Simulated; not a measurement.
## Dielectric response of YN (001) films

Aim: the electronic and static ε of rocksalt YN (001) from films of several thicknesses in a field.

Main program and level: unnamed code; plane-wave DFT, PBEsol, built-in PAW.

## 1. The starting structure

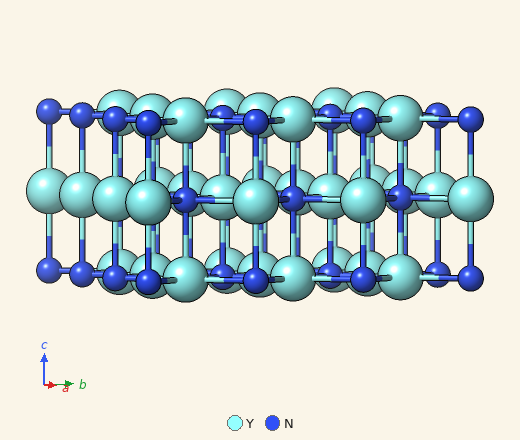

The cell as given, from the side, with the c axis up (yttrium teal, nitrogen blue). 3×3×1 cells are drawn. Some periodic images of atoms are drawn too.

The cell holds 6 atoms: 3 Y and 3 N. Its edges and angles: a = 3.451 Å, b = 3.451 Å, c = 22.880 Å, α = 90.0°, β = 90.0°, γ = 90.0°. It derives from YN (rocksalt YN). Vacuum lies along c.

Structure file:

```cif
data_structure
_symmetry_space_group_name_H-M 'P 1'
_symmetry_Int_Tables_number 1
_cell_length_a 3.4507
_cell_length_b 3.4507
_cell_length_c 22.8800
_cell_angle_alpha 90.000
_cell_angle_beta 90.000
_cell_angle_gamma 90.000
_cell_volume 272.44
loop_
_atom_site_label
_atom_site_type_symbol
_atom_site_fract_x
_atom_site_fract_y
_atom_site_fract_z
_atom_site_occupancy
Y1 Y 0.50000 0.50000 0.39336 1
N2 N 0.00000 0.00000 0.39336 1
Y3 Y 0.00000 0.00000 0.50000 1
N4 N 0.50000 0.50000 0.50000 1
Y5 Y 0.50000 0.50000 0.60664 1
N6 N 0.00000 0.00000 0.60664 1
```

## 2. Relaxing the slab, 6 atoms, units 3

The structure is relaxed first, because levels and dipoles at a surface follow the positions of the outer atoms.

Input file input.yaml:

```yaml
crystal:
  lattice:
    - [3.45068109, 0.0, 0.0]
    - [0.0, 3.45068109, 0.0]
    - [0.0, 0.0, 22.88]
  atoms:
    - { symbol: "Y", position: [0.5, 0.5, 0.3933566434] }
    - { symbol: "N", position: [0.0, 0.0, 0.3933566434] }
    - { symbol: "Y", position: [0.0, 0.0, 0.5] }
    - { symbol: "N", position: [0.5, 0.5, 0.5] }
    - { symbol: "Y", position: [0.5, 0.5, 0.6066433566] }
    - { symbol: "N", position: [0.0, 0.0, 0.6066433566] }
kpoints:
  mp_grid: { grid: [10, 10, 1] }
hamiltonian:
  xc: pbesol
scf:
  occupations: { method: fermi_dirac, width: 0.03 }
  convergence: { dr2_threshold: 1.0e-09 }
efield:
  axis: 3
  dipole_correction: true
  ramp_position: 0.97
  ramp_width: 0.06
relax:
  f_tol: 0.003
  max_steps: 100
output:
  eigenvalues: true
  write_potential: true
  write_density: true
  volumetric_format: npy
```

Run with:

```console
> dft run input.yaml --threads 4 --pin off --max-ram 12288MiB --backend cpu --events-out ev --progress --plain --runs-dir out
```

Numbers of over 12 decimals in the logs are rounded to 6 here.

The program printed:

```text
Engine: dft, aarch64-unknown-linux-gnu
Pseudopotentials: kind: paw
Pseudopotential: Y, paw, valence charge 11, recommended cutoff 420 eV (normal), Y.paw
Pseudopotential: N, paw, valence charge 5, recommended cutoff 420 eV (normal), N.paw
Functional definition: PBEsol
  exchange = pbesol_x
  correlation = pbesol_c
Crystal: 6 atoms, lattice volume = 272.437 Å³
Basis set: ecut = 420 eV, 5297 PW (Γ), exchange–correlation on 48×48×320 points (8 copies of the dense FFT grid, shifted against one another)
Bands: 30, of which v1, the nominal top of the filled ones, is band 24 counted from 1 (23 counted from 0)
Symmetry: 8 space group operations
k-points: 21 of 100
Non-local potential: Y, projectors of the file, l = 0: 3, l = 1: 2, l = 2: 2, l = 3: 1
Non-local potential: N, projectors of the file, l = 0: 2, l = 1: 2, l = 2: 1
PAW form: soft (Blöchl's): semilocal exchange-correlation on the pseudo side does not see the compensation charge
PAW frozen core: Y, regenerated for the run's functional, and the local potential with it (the file was generated under x = pbe(κ = 0.804, μ = 0.219515), c = pbe(β = 0.066725))
PAW frozen core: N, regenerated for the run's functional, and the local potential with it (the file was generated under x = pbe(κ = 0.804, μ = 0.219515), c = pbe(β = 0.066725))
PAW one-centre angular grid: Y, 590 points (default); XC on 64 Gauss nodes
PAW one-centre angular grid: N, 110 points (default); XC on 64 Gauss nodes
Initial density: superposition of atomic densities (neutral atoms: chi_scale 0, normalization atom), corrected by the library's trained network
Initial wavefunctions: pseudopotential atomic-orbital guess
Functional: x = pbesol(κ = 0.804, μ = 0.123457), c = pbesol(β = 0.046)
SCF iter   1: F=—  HF=-12529.946558 eV  |F-HF|=—  |Δ(HF+E_count)|=         —  Δρ=8.24e-3  dr2=2.27e-1  ethr=1.77e-3  p=-0.000 e·Å  D=-1.81e-14 V/Å  ΔV_dip=0.00 eV  dr2_dipole=4.04e-11  V_vac-E_F(+/−)=2.81/2.81 eV  ⟨swp⟩=8.9  Hψ=3268  notcnv=0
efield: sawtooth ramp at fractional position 0.9700 (set: `efield.ramp_position`, or a place that a band, a saddle search or an elastic batch's reference lends), width 0.0600; the density the first Hamiltonian is built on has a dipole p = -0.000 e·Å; the dipole correction subtracts the counter field D = -1.81e-14 V/Å, which shifts the + side's vacuum level by +0.00 eV against the − side's; the planar-averaged density in the ramp window peaks in size at 7.1e-6 e/Å³
preconditioner: auto → LDOS  [insulator: Δε(μ)=0.088 eV  Ē_g=14.762 eV  σ=0.030 eV  W_gap=0.61  n_scr=42 (ndim 8)  ℏωp=14.6 eV  f_vac=0.614  D(μ)=0.28/eV (n_scr^D=2)  ε∞_Penn≈2.0  β→1.0]
SCF iter   2: F=—  HF=-12530.186333 eV  |F-HF|=—  |Δ(HF+E_count)|=   2.40e-1  Δρ=1.97e-2  dr2=1.36e0  ethr=4.73e-4  p=-0.000 e·Å  D=-6.04e-6 V/Å  ΔV_dip=0.00 eV  dr2_dipole=5.51e-9  V_vac-E_F(+/−)=3.73/3.73 eV  ⟨swp⟩=3.9  Hψ=1459  notcnv=0  defer=34  recentre
preconditioner: auto → Resta (q_TF=auto, 2.043 Å⁻¹)  ε∞=1.9  [insulator: Δε(μ)=0.669 eV  Ē_g=15.044 eV  σ=0.030 eV  W_gap=1.00  n_scr=42 (ndim 8)  ℏωp=14.6 eV  f_vac=0.610  D(μ)=0.00/eV (n_scr^D=0)  ε∞_Penn≈1.9  vacuum switching on, ρ_ref=1.6e-2 e/Å³  β→0.5]
SCF iter   3: F=—  HF=-12529.906751 eV  |F-HF|=—  |Δ(HF+E_count)|=   2.80e-1  Δρ=8.93e-4  dr2=1.51e-3  ethr=4.73e-4  p=0.000 e·Å  D=3.79e-6 V/Å  ΔV_dip=-0.00 eV  dr2_dipole=7.43e-10  V_vac-E_F(+/−)=3.06/3.06 eV  ⟨swp⟩=3.0  Hψ=1079  notcnv=0  defer=33
SCF iter   4: F=—  HF=-12529.906870 eV  |F-HF|=—  |Δ(HF+E_count)|=   1.19e-4  Δρ=5.11e-4  dr2=5.00e-4  ethr=3.15e-6  p=-0.000 e·Å  D=-2.78e-6 V/Å  ΔV_dip=0.00 eV  dr2_dipole=2.48e-10  V_vac-E_F(+/−)=3.07/3.07 eV  ⟨swp⟩=2.2  Hψ=1174  notcnv=0  defer=33
SCF iter   5: F=—  HF=-12529.907012 eV  |F-HF|=—  |Δ(HF+E_count)|=   1.42e-4  Δρ=2.35e-4  dr2=1.30e-4  ethr=1.04e-6  p=0.000 e·Å  D=8.51e-7 V/Å  ΔV_dip=-0.00 eV  dr2_dipole=2.26e-11  V_vac-E_F(+/−)=3.08/3.08 eV  ⟨swp⟩=2.0  Hψ=836  notcnv=0  defer=33
SCF iter   6: F=—  HF=-12529.907066 eV  |F-HF|=—  |Δ(HF+E_count)|=   5.42e-5  Δρ=6.88e-5  dr2=1.31e-5  ethr=2.71e-7  p=-0.000 e·Å  D=-9.41e-7 V/Å  ΔV_dip=0.00 eV  dr2_dipole=3.70e-11  V_vac-E_F(+/−)=3.08/3.08 eV  ⟨swp⟩=2.0  Hψ=817  notcnv=0  defer=33
SCF iter   7: F=—  HF=-12529.907155 eV  |F-HF|=—  |Δ(HF+E_count)|=   8.92e-5  Δρ=1.42e-5  dr2=6.55e-7  ethr=2.72e-8  p=0.000 e·Å  D=1.77e-6 V/Å  ΔV_dip=-0.00 eV  dr2_dipole=1.21e-10  V_vac-E_F(+/−)=3.08/3.08 eV  ⟨swp⟩=2.2  Hψ=846  notcnv=0  defer=33
SCF iter   8: F=—  HF=-12529.907211 eV  |F-HF|=—  |Δ(HF+E_count)|=   5.55e-5  Δρ=2.31e-6  dr2=1.70e-8  ethr=1.36e-9  p=-0.000 e·Å  D=-4.15e-6 V/Å  ΔV_dip=0.00 eV  dr2_dipole=7.74e-10  V_vac-E_F(+/−)=3.08/3.08 eV  ⟨swp⟩=2.1  Hψ=902  notcnv=0  defer=33
SCF iter   9: F=—  HF=-12529.907211 eV  |F-HF|=—  |Δ(HF+E_count)|=   2.59e-8  Δρ=1.33e-6  dr2=1.96e-8  ethr=3.55e-11  p=0.000 e·Å  D=1.19e-5 V/Å  ΔV_dip=-0.00 eV  dr2_dipole=7.14e-9  V_vac-E_F(+/−)=3.08/3.08 eV  ⟨swp⟩=2.5  Hψ=1141  notcnv=0  defer=33
SCF iter  10: F=—  HF=-12529.907211 eV  |F-HF|=—  |Δ(HF+E_count)|=   2.28e-9  Δρ=4.74e-7  dr2=3.51e-9  ethr=3.55e-11  p=-0.000 e·Å  D=-4.27e-6 V/Å  ΔV_dip=0.00 eV  dr2_dipole=1.23e-9  V_vac-E_F(+/−)=3.08/3.08 eV  ⟨swp⟩=2.0  Hψ=783  notcnv=0  defer=33
SCF iter  11: F=—  HF=-12529.907211 eV  |F-HF|=—  |Δ(HF+E_count)|=  1.66e-10  Δρ=6.43e-7  dr2=1.58e-9  ethr=2.08e-12  p=0.000 e·Å  D=2.27e-7 V/Å  ΔV_dip=-0.00 eV  dr2_dipole=3.95e-11  V_vac-E_F(+/−)=3.08/3.08 eV  ⟨swp⟩=15.6  Hψ=4203  notcnv=0
SCF iter  12: F=-12529.907211 eV  HF=-12529.907211 eV  |F-HF|=1.15e-10  |Δ(HF+E_count)|=  1.67e-10  Δρ=1.78e-7  dr2=1.11e-10  ethr=2.08e-12  p=0.000 e·Å  D=4.05e-8 V/Å  ΔV_dip=-0.00 eV  dr2_dipole=1.77e-12  V_vac-E_F(+/−)=3.08/3.08 eV  ⟨swp⟩=7.2  Hψ=3139  notcnv=0
SCF 1 converged in 12 iterations: F = -12529.907211 eV  dr2 = 1.11e-10
  greatest PAW one-centre occupation: 0.993 electrons in one spin orbital (limit 2), on the Y atom at site 2 (counted from 0), in its partial waves of l = 0
relax step   1: F+E_penalty+E_count = -12529.90721088 eV  Δ(F+E_penalty+E_count) = +0.000e0 eV  max|allowed force component| = 5.622e-1 eV/Å  Δτ_max = 0.0000 Å  (12 SCF iters, accepted)
Initial density: handed on by an earlier stage of this run
Initial wavefunctions: those handed on with the density
iter 1 solved again at ethr=2.27e-3 eV; its pass at ethr=3.10e-3 eV (dr2=1.09e0 eV) is discarded
[...]
SCF iter   7: F=—  HF=-12530.000491 eV  |F-HF|=—  |Δ(HF+E_count)|=   8.96e-7  Δρ=1.76e-5  dr2=7.98e-7  ethr=5.13e-8  p=-0.000 e·Å  D=-7.19e-7 V/Å  ΔV_dip=0.00 eV  dr2_dipole=5.55e-11  V_vac-E_F(+/−)=3.16/3.16 eV  ⟨swp⟩=2.0  Hψ=822  notcnv=0  defer=34
SCF iter   8: F=—  HF=-12530.000551 eV  |F-HF|=—  |Δ(HF+E_count)|=   5.99e-5  Δρ=7.80e-6  dr2=2.20e-7  ethr=1.66e-9  p=0.000 e·Å  D=6.09e-6 V/Å  ΔV_dip=-0.00 eV  dr2_dipole=2.60e-9  V_vac-E_F(+/−)=3.16/3.16 eV  ⟨swp⟩=2.1  Hψ=1079  notcnv=0  defer=34
SCF iter   9: F=—  HF=-12530.000551 eV  |F-HF|=—  |Δ(HF+E_count)|=   1.73e-8  Δρ=2.25e-6  dr2=5.42e-8  ethr=4.58e-10  p=-0.000 e·Å  D=-1.44e-5 V/Å  ΔV_dip=0.00 eV  dr2_dipole=1.56e-8  V_vac-E_F(+/−)=3.16/3.16 eV  ⟨swp⟩=2.0  Hψ=806  notcnv=0  defer=34
SCF iter  10: F=—  HF=-12530.000551 eV  |F-HF|=—  |Δ(HF+E_count)|=   6.28e-9  Δρ=8.75e-7  dr2=5.37e-9  ethr=1.13e-10  p=0.000 e·Å  D=4.74e-6 V/Å  ΔV_dip=-0.00 eV  dr2_dipole=1.59e-9  V_vac-E_F(+/−)=3.16/3.16 eV  ⟨swp⟩=2.0  Hψ=778  notcnv=0  defer=34
SCF iter  11: F=-12530.000551 eV  HF=-12530.000551 eV  |F-HF|=2.07e-10  |Δ(HF+E_count)|=  5.28e-10  Δρ=2.91e-7  dr2=3.63e-10  ethr=2.08e-12  p=0.000 e·Å  D=1.17e-6 V/Å  ΔV_dip=-0.00 eV  dr2_dipole=7.00e-11  V_vac-E_F(+/−)=3.16/3.16 eV  ⟨swp⟩=15.8  Hψ=4423  notcnv=0
SCF 3 converged in 11 iterations: F = -12530.000551 eV  dr2 = 3.63e-10
relax step   3: F+E_penalty+E_count = -12530.00055082 eV  Δ(F+E_penalty+E_count) = -3.250e-2 eV  max|allowed force component| = 7.341e-2 eV/Å  Δτ_max = 0.0578 Å  (11 SCF iters, accepted)
[...]
relax step   4: F+E_penalty+E_count = -12530.00051350 eV  Δ(F+E_penalty+E_count) = +3.732e-5 eV  max|allowed force component| = 7.846e-2 eV/Å  Δτ_max = 0.0114 Å  (9 SCF iters, rejected (line search))
[...]
relax step   5: F+E_penalty+E_count = -12530.00095540 eV  Δ(F+E_penalty+E_count) = -4.046e-4 eV  max|allowed force component| = 4.392e-3 eV/Å  Δτ_max = 0.0057 Å  (9 SCF iters, accepted)
SCF iter   1: F=—  HF=-12530.000850 eV  |F-HF|=—  |Δ(HF+E_count)|=         —  Δρ=2.15e-5  dr2=1.61e-6  ethr=1.48e-8  p=-0.000 e·Å  D=-9.59e-8 V/Å  ΔV_dip=0.00 eV  dr2_dipole=8.24e-12  V_vac-E_F(+/−)=3.14/3.14 eV  ⟨swp⟩=2.0  Hψ=1218  notcnv=0
efield: sawtooth ramp at fractional position 0.9700 (set: `efield.ramp_position`, or a place that a band, a saddle search or an elastic batch's reference lends), width 0.0600; the density the first Hamiltonian is built on has a dipole p = -0.000 e·Å; the dipole correction subtracts the counter field D = -9.59e-8 V/Å, which shifts the + side's vacuum level by +0.00 eV against the − side's; the planar-averaged density in the ramp window peaks in size at 2.3e-7 e/Å³
preconditioner: auto → Resta (q_TF=auto, 2.043 Å⁻¹)  ε∞=2.0  [insulator: Δε(μ)=0.240 eV  Ē_g=14.870 eV  σ=0.030 eV  W_gap=0.96  n_scr=42 (ndim 8)  ℏωp=14.6 eV  f_vac=0.621  D(μ)=0.03/eV (n_scr^D=0)  ε∞_Penn≈2.0  vacuum switching on, ρ_ref=1.6e-2 e/Å³]
SCF iter   2: F=—  HF=-12530.000957 eV  |F-HF|=—  |Δ(HF+E_count)|=   1.07e-4  Δρ=1.02e-5  dr2=6.18e-7  ethr=3.36e-9  p=-0.000 e·Å  D=-9.26e-7 V/Å  ΔV_dip=0.00 eV  dr2_dipole=2.82e-11  V_vac-E_F(+/−)=3.14/3.14 eV  ⟨swp⟩=2.0  Hψ=1103  notcnv=0
SCF iter   3: F=—  HF=-12530.000957 eV  |F-HF|=—  |Δ(HF+E_count)|=   8.61e-8  Δρ=6.97e-6  dr2=1.27e-7  ethr=1.29e-9  p=0.000 e·Å  D=2.72e-7 V/Å  ΔV_dip=-0.00 eV  dr2_dipole=2.34e-11  V_vac-E_F(+/−)=3.14/3.14 eV  ⟨swp⟩=2.0  Hψ=846  notcnv=0
SCF iter   4: F=—  HF=-12530.000957 eV  |F-HF|=—  |Δ(HF+E_count)|=   1.13e-8  Δρ=3.01e-6  dr2=3.01e-8  ethr=2.64e-10  p=-0.000 e·Å  D=-1.22e-6 V/Å  ΔV_dip=0.00 eV  dr2_dipole=7.03e-11  V_vac-E_F(+/−)=3.14/3.14 eV  ⟨swp⟩=2.0  Hψ=847  notcnv=0
SCF iter   5: F=—  HF=-12530.000957 eV  |F-HF|=—  |Δ(HF+E_count)|=   3.23e-9  Δρ=8.98e-7  dr2=2.62e-9  ethr=6.28e-11  p=0.000 e·Å  D=7.24e-7 V/Å  ΔV_dip=-0.00 eV  dr2_dipole=6.72e-11  V_vac-E_F(+/−)=3.13/3.13 eV  ⟨swp⟩=2.0  Hψ=774  notcnv=0
SCF iter   6: F=—  HF=-12530.000957 eV  |F-HF|=—  |Δ(HF+E_count)|=  7.33e-10  Δρ=4.76e-7  dr2=1.20e-9  ethr=2.08e-12  p=-0.000 e·Å  D=-1.90e-6 V/Å  ΔV_dip=0.00 eV  dr2_dipole=2.14e-10  V_vac-E_F(+/−)=3.13/3.13 eV  ⟨swp⟩=10.5  Hψ=4063  notcnv=0
SCF iter   7: F=-12530.000957 eV  HF=-12530.000957 eV  |F-HF|=1.95e-10  |Δ(HF+E_count)|=  3.64e-11  Δρ=1.84e-7  dr2=2.03e-10  ethr=2.08e-12  p=0.000 e·Å  D=6.55e-7 V/Å  ΔV_dip=-0.00 eV  dr2_dipole=5.19e-11  V_vac-E_F(+/−)=3.13/3.13 eV  ⟨swp⟩=7.6  Hψ=3363  notcnv=0
SCF 6 converged in 7 iterations: F = -12530.000957 eV  dr2 = 2.03e-10
relax step   6: F+E_penalty+E_count = -12530.00095696 eV  Δ(F+E_penalty+E_count) = -1.554e-6 eV  max|allowed force component| = 1.814e-5 eV/Å  Δτ_max = 0.0004 Å  (7 SCF iters, accepted)
WARN: The output density's exchange-correlation potential varies sharply where the density is thin. Do not read a vacuum level from v_tot or v_xc, or from such a field of the output density. On a cell that repeats whose density bears no net charge and no dipole along the vacuum's axis use v_es (v_loc + v_h of the components); under efield.dipole_correction with no amplitude use v_es + v_field, which holds any externa [...]
SCF converged after 7 iterations
Free energy (F): -12530.000957 eV
Harris-Foulkes:  -12530.000957 eV  (|F-HF|=1.95e-10)
Internal energy: -12530.000804 eV  (E = F + TS)
E sigma→0 (E₀):  -12530.000880 eV
Entropy (-TS):   -0.000153 eV (-0.026 meV/atom)
Fermi energy:    1.780139 eV
Dipole field:    D = -0.000008 V/Å  (p = -0.000012 e·Å, saw-weighted, corrected)
Work function:   Φ+ = 3.1350 eV   Φ− = 3.1348 eV
Levels:          The Fermi level and band energies are counted from a zero that moves with the ramp; work functions are not
--- Per-component energies (eV) ---
  E_band       = -647.950408
  E_kinetic    = 1305.209241
  E_local      = -34764.304664  (includes V_loc(G=0)·N_el)
  E_nonlocal   = 289.765553
  E_hartree    = 16784.130686
  E_xc         = -697.612516
  E_vxc        = -827.658774  (∫ρ·V_xc dr)
  E_paw        = -8685.954481  (= ΣΔE_a)
  E_vpaw       = -219.223050  (= ΣTr[D̂ρ^β])
  E_aug_tail   = 0.000274  (compensation charges beyond the density's cutoff)
  E_efield     = 0.000000  (sawtooth field / dipole correction)
  E_vefield    = 0.000000  (∫n·V_field dr)
  E_ewald      = 13238.234489
  E_core_change = 0.530615  (= ΣΔE_core)
  E_smearing   = -0.000153  (= −TS)
  E_closure    = -0.000000  (closes the sum)
  Σ components = -12530.000957   (vs F -12530.000957, Δ=0.00e0)
--- Forces (eV/Å), atoms counted from 1 ---
  atom   1  Y      0.00000000     0.00000000    -0.00001265
  atom   2  N      0.00000000     0.00000000     0.00002013
  atom   3  Y      0.00000000     0.00000000     0.00001067
  atom   4  N      0.00000000     0.00000000     0.00000175
  atom   5  Y      0.00000000     0.00000000    -0.00000291
  atom   6  N      0.00000000     0.00000000    -0.00000507
  max |Σ_I F_I| component: 1.19e-5 eV/Å
--- Band table (eV; the first three rows and the last of 21) ---
  k-point 0: bands = [... 20 lower, 1.3204, 1.3204, 1.6494, 1.6494, 1.8895, 2.8570, 3.2739, 3.9401, ... 2 higher]
  k-point 1: bands = [... 20 lower, 0.9145, 1.0847, 1.0997, 1.3711, 2.4917, 3.3086, 3.3845, 3.9936, ... 2 higher]
  k-point 2: bands = [... 20 lower, 0.2703, 0.5571, 0.6202, 0.7845, 3.4949, 3.7027, 4.1340, 4.2537, ... 2 higher]
  k-point 20: bands = [... 20 lower, 0.3273, 1.0200, 1.0200, 1.5109, 2.8308, 2.8308, 4.8026, 4.8026, ... 2 higher]
--- Relaxed structure (6 steps of the walk, 5 accepted, 0 SCFs on fresh bases) ---
  F+E_penalty+E_count = -12530.00095696 eV   max|allowed force component| = 1.814e-5 eV/Å
  atoms:
    - { symbol: Y, position: [0.5, 0.5, 0.396945] }
    - { symbol: N, position: [0, 0.0, 0.398154] }
    - { symbol: Y, position: [0, 0.0, 0.500000] }
    - { symbol: N, position: [0.5, 0.5, 0.500000] }
    - { symbol: Y, position: [0.5, 0.5, 0.603055] }
    - { symbol: N, position: [0, 0.0, 0.601846] }
```

It took 52 s on 4 threads of Arm Neoverse N1, shared host; peak memory 0.6 GiB.

Step by step:

| step | energy less that of the first step (eV) | largest force component (eV/Å) |
| --- | --- | --- |
| 1 | 0.0000 | 0.5622 |
| 2 | -0.0608 | 0.4918 |
| 3 | -0.0933 | 0.0734 |
| 4 | -0.0933 | 0.0785 |
| 5 | -0.0937 | 0.0044 |
| 6 | -0.0937 | 0.0000 |

Relaxation step 4 was tried and not accepted.

The run keeps the 8 symmetry operations that it works with, so distortions that break them were not tested.

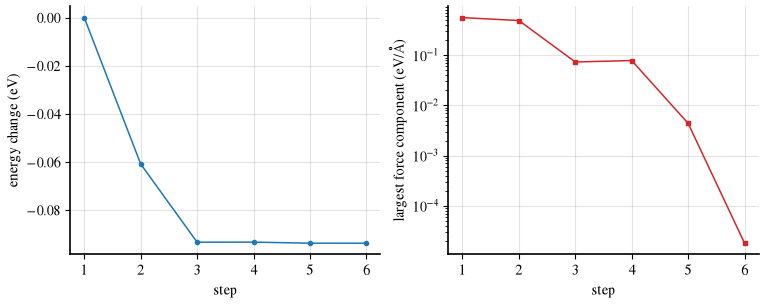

Energy and largest force along the relaxation.

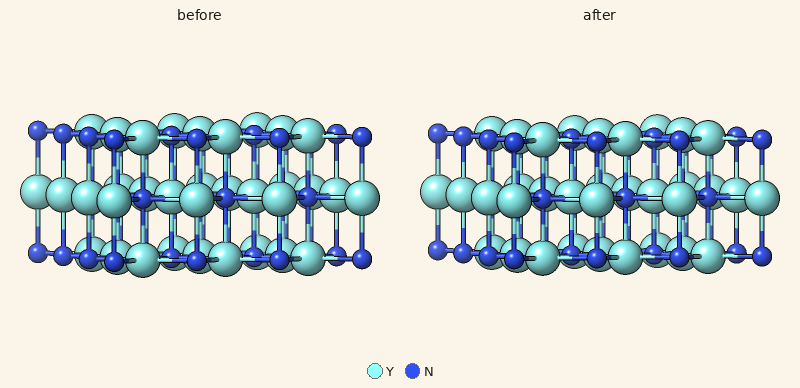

Before and after, at one scale.

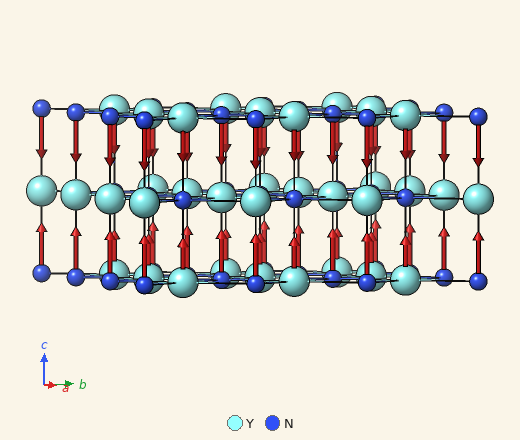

Displacements in the relaxation, exaggerated; the longest in the cell stands for 0.11 Å. 3×3×1 cells are drawn. Some periodic images of atoms are drawn too.

The atoms that moved most (Å):

| atom | dx | dy | dz | length |
| --- | --- | --- | --- | --- |
| N6 | 0.000 | 0.000 | -0.110 | 0.110 |
| N2 | 0.000 | 0.000 | 0.110 | 0.110 |
| Y1 | 0.000 | 0.000 | 0.082 | 0.082 |
| Y5 | 0.000 | 0.000 | -0.082 | 0.082 |

The relaxed structure:

```xyz
6
Lattice="3.4507 0.0000 0.0000 0.0000 3.4507 0.0000 0.0000 0.0000 22.8800" Properties=species:S:1:pos:R:3
Y     1.7253    1.7253    9.0821
N     0.0000    0.0000    9.1098
Y     0.0000    0.0000   11.4400
N     1.7253    1.7253   11.4400
Y     1.7253    1.7253   13.7979
N     0.0000    0.0000   13.7702
```

This step gave:

```
energy at zero smearing : -12530.0009 eV
dipole along the normal : -1.15e-5 e·Å
```

Running mean over 2.44 Å of the planar mean; the ramp of the sawtooth is left out. Electron's electrostatic potential energy less the Fermi level against z:

| z (Å) | electron's electrostatic potential energy less the Fermi level (eV) |
| --- | --- |
| 4 | 3.13 |
| 5 | 3.13 |
| 6 | 3.06 |
| 7 | 2.37 |
| 8 | -3.36 |
| 9 | -7.24 |
| 10 | -7.95 |
| 11 | -7.55 |
| 12 | -7.64 |
| 13 | -7.85 |
| 14 | -7.13 |
| 15 | -2.40 |
| 16 | 2.56 |
| 17 | 3.08 |
| 18 | 3.13 |
| 19 | 3.13 |

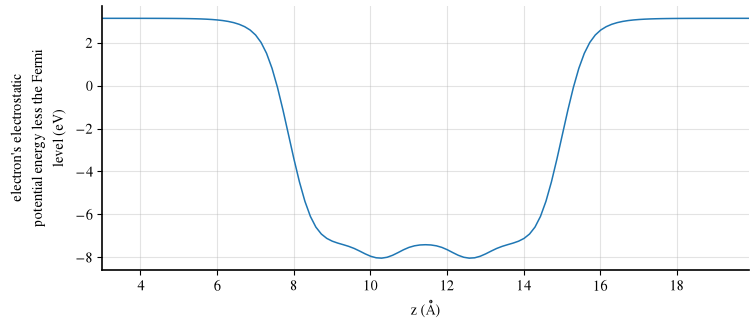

Electron's electrostatic potential energy less the Fermi level against z.

The relaxation took 6 steps and lowered the energy by 0.094 eV; the largest force on the free atoms ends at 1.8e-5 eV/Å.

The gap is 0.24 eV.

(Part 1 of 4 ends here.)

[Logs are printed without paths, hosts, clocks, repeated set-up lines and the standing remarks that a program may print on its own settings, such as how far it seeks lower states.]

[Hosts, paths, dates, database ids (printed as entryN), source tags and the programs' standing remarks are cut or masked in the printed files.]

[Maps of the electrostatic potential energy from the program leave out the sawtooth potential of an applied field or a dipole correction, so their vacuum need not be flat; planar profiles and work functions include it.]
